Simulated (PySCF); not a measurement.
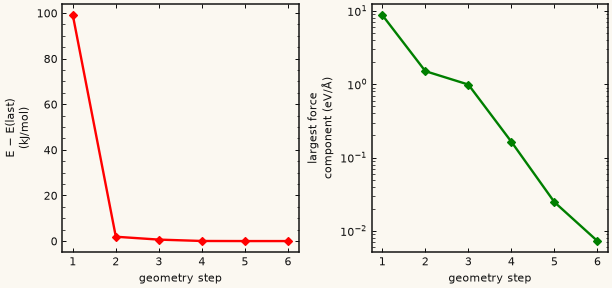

History of a geometry optimisation. The start has point group C∞v, which is kept. A held symmetry can leave a saddle point.

- system: RuNI molecule
- method: RKS-based PBE0, Ru def2-TZVP with ECP28, N def2-TZVP, I def2-TZVP with ECP28; non-relativistic Hamiltonian with scalar-relativistic core potentials; density fitting in PySCF 2.14.0

### How did the optimisation end?

The optimisation met its thresholds at geometry 6, counting the start as the first. The energy fell by about 99 kJ/mol from the first step to the last. The largest force component goes from about 8.8 eV/Å at the start to 7 × 10⁻³ eV/Å at the end.

Run time: the PySCF run behind this (3 atoms in its input) took 11 s of wall time on 4 threads (processor not recorded).
